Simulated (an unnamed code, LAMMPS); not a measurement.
# N in place of O at several sites of amorphous Al2O3 (175 atoms), part 3 of 3

Aim: make N in place of O at several sites of amorphous Al2O3 (175 atoms), relax each, and compare their energies.

unnamed code; Kohn-Sham DFT, PBE, PAW (set soft_2), plane waves.

The cell: 70 Al and 105 O. The quench rate of 50 K/ps is orders of magnitude faster than experiment. The starting topology of bonds comes from the classical model. The Brillouin zone is sampled at Γ only, in a cell whose shortest periodic width is 12 Å.

So far. Step 7 (N on a site of O, site O128): The relaxation converged after 4 steps, 0.142 eV below its start, with a largest force component of 0.049 eV/Å.

### 8. N on a site of O, site O153

The site has 3 bonded neighbours (Al3) at 1.86 Å on average. 

Input and log are left out; they have the form of those shown for this kind of step.

Wall time 14 min (4 threads of Arm Neoverse V2, shared host); peak memory 5 GiB.

The relaxation converged after 9 steps, 0.172 eV below its start, with a largest force component of 0.037 eV/Å.

The surroundings of the N atom, after relaxation, nearest first, numbered as they follow in the input and with coordinates relative to it.

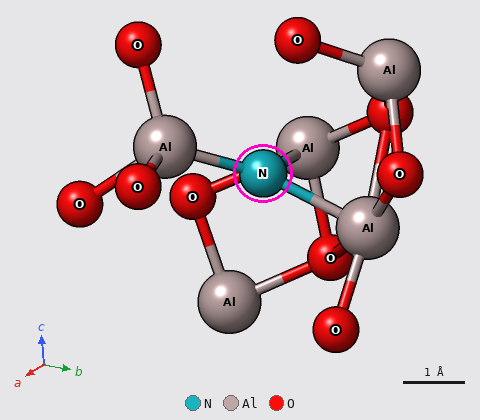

The atoms of the table, within 3.2 Å (arrows a, b, c point along x, y, z); some may hide others; the central atom is ringed.

```
atom      x      y      z  distance (Å)  bonds  moment (μB)
N153   0.00   0.00   0.00          0.00      3         0.55
Al53   1.21  -1.10   0.78          1.82      4         0.00
Al64  -1.86  -0.36  -0.37          1.93      5         0.00
Al46  -0.48   1.70  -0.88          1.97      6         0.00
O152  -2.03   1.25   0.51          2.44      4         0.04
 O81  -0.82  -2.03  -1.14          2.47      4         0.05
O114  -1.50   0.19  -2.12          2.61      4         0.01
O104  -0.05   2.74   0.47          2.78      3         0.02
 Al1  -0.97   2.03   1.86          2.92      5         0.00
 O89   0.24   1.07   2.73          2.95      3         0.02
O150   0.84   1.82  -2.17          2.95      3         0.00
O100   0.71  -1.84   2.30          3.03      4         0.00
 O78   1.84  -2.47  -0.26          3.10      3         0.01
O172   2.93  -0.51   0.88          3.10      3         0.00
Al36  -0.63  -1.32  -2.86          3.21      5         0.00
```

The column of bonds counts only the pairs O-Al within 2.48 Å, Al-N within 2.38 Å; other neighbours, such as metal atoms beside each other in a compound, aren't counted, and periodic images can show an atom twice.

The largest move is 0.09 Å, by Al53.

### 9. N on a site of O, site O144

The site has 3 bonded neighbours (Al3) at 1.80 Å on average. 

Input file input.yaml:

```yaml
crystal:
  lattice:
    - [12.179, 0.0, 0.0]
    - [0.0, 12.179, 0.0]
    - [0.0, 0.0, 12.179]
  atoms:
    [... atom lines 1 to 140 left out ...]
    - { symbol: O, position: [0.40948, 0.65581, 0.49482] }
    - { symbol: O, position: [0.08626, 0.39814, 0.61888] }
    - { symbol: O, position: [0.28922, 0.09505, 0.1633] }
    - { symbol: "N", position: [0.55881, 0.35955, 0.22898], spin: 0.6 }
    - { symbol: O, position: [0.49172, 0.89523, 0.71365] }
    - { symbol: O, position: [0.38038, 0.09803, 0.55193] }
    - { symbol: O, position: [0.12456, 0.7115, 0.81279] }
    [... atom lines 148 to 175 left out ...]
magnetization:
  spin_polarized: true
kpoints:
  mp_grid: { grid: [1, 1, 1] }
hamiltonian:
  xc: pbe
scf:
  occupations: { method: fermi_dirac, width: 0.025 }
  lower_state_search: "off"
output:
  forces: true
  eigenvalues: true
relax:
  f_tol: 0.05
  max_steps: 90
```

The run is started by

```console
dft run input.yaml --threads 4 --pin off --max-ram 8192MiB --backend cpu --events-out ev --progress --plain --runs-dir out
```

Numbers of over 12 decimals in the logs are rounded to 6 here.

What it wrote:

```text
[...]
Crystal: 175 atoms, lattice volume = 1806.487 Å³
Basis set: ecut = 420 eV, 35513 PW (Γ), exchange–correlation on 180×180×180 points (8 copies of the dense FFT grid, shifted against one another)
Bands: 596, of which v1, the nominal top of the filled ones, is band 420 counted from 1 (419 counted from 0)
Symmetry: 1 space group operations
[...]
k-points: 1
[...]
Starting moments: Σ|m| = 2.4 μB on 4 of 175 sites
[...]
SCF iter   1: F=—  HF=-97350.758703 eV  |F-HF|=—  |Δ(HF+E_count)|=         —  Δρ=6.71e-2 (↑6.54e-2 ↓6.71e-2)  dr2=3.33e2  dr2_m=3.19e-1  M=0.004 μB ∫|m|=0.288 μB  β_m=0.30  ethr=3.10e-3  ⟨swp⟩=6.0  Hψ=5133  notcnv=0  defer=119
[...]
SCF iter   3: F=—  HF=-97257.944972 eV  |F-HF|=—  |Δ(HF+E_count)|=    1.67e1  Δρ=2.00e-2 (↑1.78e-2 ↓2.00e-2)  dr2=1.64e1  dr2_m=2.73e-1  M=0.998 μB ∫|m|=1.362 μB  β_m=0.30  ethr=3.10e-3  ⟨swp⟩=2.5  Hψ=1924  notcnv=0  defer=338
[...]
SCF iter   9: F=—  HF=-97255.773975 eV  |F-HF|=—  |Δ(HF+E_count)|=   1.81e-2  Δρ=1.84e-3 (↑1.09e-3 ↓1.84e-3)  dr2=1.00e-1  dr2_m=2.52e-2  M=0.989 μB ∫|m|=1.036 μB  β_m=0.30  ethr=4.28e-5  ⟨swp⟩=3.0  Hψ=1512  notcnv=0  defer=338
[...]
SCF iter  15: F=-97255.775695 eV  HF=-97255.775690 eV  |F-HF|=4.63e-6  |Δ(HF+E_count)|=   7.67e-7  Δρ=1.31e-5 (↑7.34e-6 ↓1.31e-5)  dr2=6.34e-6  dr2_m=6.67e-7  M=0.983 μB ∫|m|=1.061 μB  ethr=7.45e-9  ⟨swp⟩=17.0  Hψ=6961  notcnv=0
SCF 1 converged in 15 iterations: F = -97255.775695 eV  dr2 = 6.34e-6
[...]
relax step   1: F+E_penalty+E_count = -97255.77569462 eV  Δ(F+E_penalty+E_count) = +0.000e0 eV  max|allowed force component| = 1.183e0 eV/Å  Δτ_max = 0.0000 Å  (15 SCF iters, dr2 threshold 6.25e-5 eV, accepted)
[... from here on, the SCF cycles and remarks between the steps are left out ...]
relax step   2: F+E_penalty+E_count = -97255.87504267 eV  Δ(F+E_penalty+E_count) = -9.935e-2 eV  max|allowed force component| = 6.413e-1 eV/Å  Δτ_max = 0.0393 Å  (6 SCF iters, dr2 threshold 8.75e-5 eV, accepted)
relax step   3: F+E_penalty+E_count = -97255.91730482 eV  Δ(F+E_penalty+E_count) = -4.226e-2 eV  max|allowed force component| = 8.195e-2 eV/Å  Δτ_max = 0.0396 Å  (6 SCF iters, dr2 threshold 2.57e-5 eV, accepted)
relax step   4: F+E_penalty+E_count = -97255.92225437 eV  Δ(F+E_penalty+E_count) = -4.950e-3 eV  max|allowed force component| = 5.585e-2 eV/Å  Δτ_max = 0.0101 Å  (7 SCF iters, accepted)
relax step   5: F+E_penalty+E_count = -97255.92883045 eV  Δ(F+E_penalty+E_count) = -6.576e-3 eV  max|allowed force component| = 1.003e-1 eV/Å  Δτ_max = 0.0262 Å  (8 SCF iters, accepted)
relax step   6: F+E_penalty+E_count = -97255.94568838 eV  Δ(F+E_penalty+E_count) = -1.686e-2 eV  max|allowed force component| = 2.317e-1 eV/Å  Δτ_max = 0.1906 Å  (8 SCF iters, dr2 threshold 4.67e-6 eV, accepted)
relax step   7: F+E_penalty+E_count = -97255.96857826 eV  Δ(F+E_penalty+E_count) = -2.289e-2 eV  max|allowed force component| = 2.308e-1 eV/Å  Δτ_max = 0.0656 Å  (5 SCF iters, dr2 threshold 5.37e-5 eV, accepted)
relax step   8: F+E_penalty+E_count = -97256.03794514 eV  Δ(F+E_penalty+E_count) = -6.937e-2 eV  max|allowed force component| = 2.102e-1 eV/Å  Δτ_max = 0.2000 Å  (6 SCF iters, dr2 threshold 5.28e-5 eV, accepted)
relax step   9: F+E_penalty+E_count = -97256.06509229 eV  Δ(F+E_penalty+E_count) = -2.715e-2 eV  max|allowed force component| = 2.026e-1 eV/Å  Δτ_max = 0.1355 Å  (6 SCF iters, dr2 threshold 3.67e-5 eV, accepted)
relax step  10: F+E_penalty+E_count = -97256.07109296 eV  Δ(F+E_penalty+E_count) = -6.001e-3 eV  max|allowed force component| = 1.211e-1 eV/Å  Δτ_max = 0.0685 Å  (6 SCF iters, dr2 threshold 3.40e-5 eV, accepted)
relax step  11: F+E_penalty+E_count = -97256.07624881 eV  Δ(F+E_penalty+E_count) = -5.156e-3 eV  max|allowed force component| = 8.704e-2 eV/Å  Δτ_max = 0.0491 Å  (6 SCF iters, dr2 threshold 5.24e-6 eV, accepted)
relax step  12: F+E_penalty+E_count = -97256.07952732 eV  Δ(F+E_penalty+E_count) = -3.279e-3 eV  max|allowed force component| = 2.699e-2 eV/Å  Δτ_max = 0.0139 Å  (6 SCF iters, dr2 threshold 2.71e-6 eV, accepted)
relax step  13: F+E_penalty+E_count = -97256.07952751 eV  Δ(F+E_penalty+E_count) = -1.854e-7 eV  max|allowed force component| = 2.699e-2 eV/Å  Δτ_max = 0.0000 Å  (3 SCF iters, accepted)
SCF converged after 3 iterations
Magnetization: 1.0000 μB (420.0000 up, 419.0000 down)
Absolute magnetization: 1.0833 μB (∫|ρ↑−ρ↓|, with the PAW one-centre terms)
[...]
Per-site moments (μB) at R_I (Å): [(-4.04654780685854e-7, 0.727052), (-2.5251478923705407e-7, 0.726346), (9.48962417818747e-7, 0.709973), (-8.448799460925658e-7, 0.758373), (8.871838239788155e-7, 0.716761), [...]
Free energy (F): -97256.079528 eV
[...]
Internal energy: -97256.079528 eV  (E = F + TS)
E sigma→0 (E₀):  -97256.079528 eV
Fermi energy:    6.359082 eV
[...]
Σ components = -97256.079528   (vs F -97256.079528, Δ=0.00e0)
--- Forces (eV/Å), atoms counted from 1 ---
  atom   1  Al    -0.00228015    -0.00667708    -0.00492215
  atom   2  Al    -0.00080406    -0.00629385    -0.00101515
  atom   3  Al     0.00325856     0.00985581     0.00185579
  atom   4  Al     0.00152299    -0.00428047    -0.00272843
[...]
atom 175  O      0.00390528    -0.00722303     0.00134774
  max |Σ_I F_I| component: 1.90e-4 eV/Å
--- Band table (eV) ---
[...]
--- Relaxed structure (13 steps of the walk, 13 accepted, 0 SCFs on fresh bases) ---
  F+E_penalty+E_count = -97256.07952751 eV   max|allowed force component| = 2.699e-2 eV/Å
  atoms:
    - { symbol: Al, position: [0.144003, 0.641120, 0.526552] }
    - { symbol: Al, position: [0.337308, 0.011736, 0.866656] }
    - { symbol: Al, position: [0.285455, 0.392596, 0.922502] }
    - { symbol: Al, position: [0.373703, 0.972768, 0.648197] }
[...]
- { symbol: O, position: [0.711826, 0.380184, 0.433329] }
```

Run time: 20 min. Hardware: 4 threads of Arm Neoverse V2, shared host; peak memory 5 GiB; 78 min of CPU time.

The relaxation converged after 13 steps, 0.304 eV below its start, with a largest force component of 0.027 eV/Å.

### 10. N on a site of O, site O161

The site has 3 bonded neighbours (Al3) at 1.84 Å on average. 

Input and log are left out; they have the form of those shown for this kind of step.

Run time: 13 min. Hardware: 4 threads of Arm Neoverse V2, shared host; peak memory 5 GiB.

The relaxation was stopped at its limit after 7 steps, 0.255 eV below its start, with a largest force component of 0.075 eV/Å.

The surroundings of the N atom, after relaxation, nearest first, numbered as they follow in the input and with coordinates relative to it.

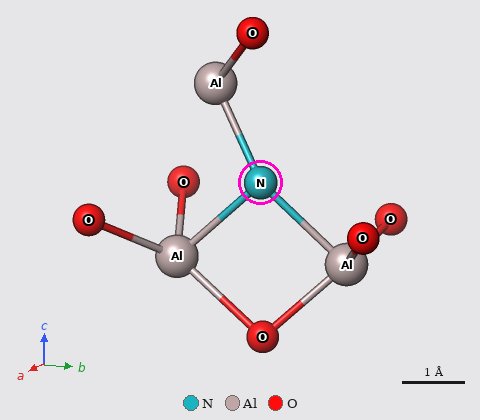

The atoms of the table, within 2.9 Å (arrows a, b, c point along x, y, z); some may hide others; the central atom is ringed.

```
atom      x      y      z  distance (Å)  bonds
N161   0.00   0.00   0.00          0.00      3
 Al2  -0.24  -0.91   1.52          1.79      4
Al21  -0.33   1.37  -1.30          1.92      5
 Al4   0.16  -1.42  -1.31          1.93      5
 O87  -1.32  -1.95  -0.41          2.39      2
O146   0.23   0.14  -2.50          2.51      3
 O98   1.01   2.27  -0.54          2.54      3
O136  -2.08   1.39  -0.89          2.65      3
 O96   0.83   0.22   2.66          2.79      3
O145   1.58  -2.35  -0.51          2.88      3
```

The column of bonds counts only the pairs O-Al within 2.33 Å, Al-N within 2.33 Å; other neighbours, such as metal atoms beside each other in a compound, aren't counted, and periodic images can show an atom twice.

The largest move is 0.23 Å, by N161.

### 11. The sites compared

All these cells hold the same atoms, so their energies can be compared with no chemical potential.

```
  site  neighbours  mean distance (Å)  atoms within 6 Å  energy over the best site (eV)  before relaxation (eV)  gain on relaxing (eV)  moment (μB)
  O153         Al3               1.86                83                            0.00                    0.00                   0.17          1.0
  O144         Al3               1.80                82                            0.06                    0.20                   0.30          1.0
  O118         Al2               1.75                88                            0.22                    0.38                   0.33          1.0
  O100         Al4               2.02                88                            0.26                    0.38                   0.29          1.0
O161 *         Al3               1.84                87                            0.34                    0.42                   0.26            -
  O128         Al3               1.82                90                            0.48                    0.45                   0.14          1.0
```

* The relaxation didn't finish, so this cell's energy would fall further, and differences against it can move either way. Neighbours are those of the relaxed host within 2.48 Å (O-Al); other pairs aren't counted.

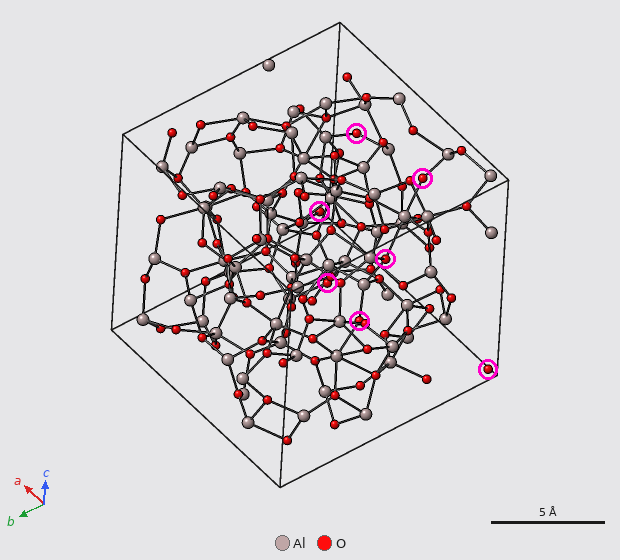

The relaxed cell with the tried sites ringed. Bonds to atoms that aren't drawn are left out. Some periodic images of atoms are drawn too.

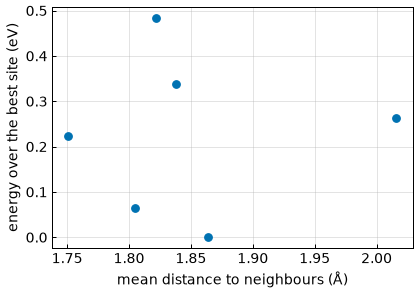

Site energy against the site's surroundings.

### 12. Outcome

The cheapest site is O153 (3 neighbours, Al3); the dearest, O128 (3 neighbours, Al3), costs 0.48 eV more. By coordination the energies over the best site are 0.22 eV with 2 neighbours, 0.00 to 0.48 eV with 3 neighbours and 0.26 eV with 4 neighbours. Relaxation gains 0.14 to 0.33 eV and leaves the best site the same.

**Limits.** Defects are neutral and interact with their images. The reference ran with fixed occupations, but 6 of the 6 defect cells with fermi-dirac smearing of 0.025 eV, spin polarised. In a disordered cell the relaxation can also rearrange atoms far from the site. In the spin-polarised runs the search for a state of lower energy was switched off. Only 6 of the 105 O sites were tried; unless symmetry makes the others alike to these, a cheaper one may exist. A local or semilocal functional tends to spread out the unpaired spin of such defects. The classical run held zero pressure, yet DFT finds 8.2 GPa in this frame, which points to a density or bond lengths far off those of this functional.

The DFT runs together took 89 min of wall time.

[Logs are printed without paths, hosts, clocks, repeated set-up lines and the standing remarks that a program may print on its own settings, such as how far it seeks lower states.]

[Hosts, paths, dates, database ids (printed as entryN), source tags and the programs' standing remarks are cut or masked in the printed files.]
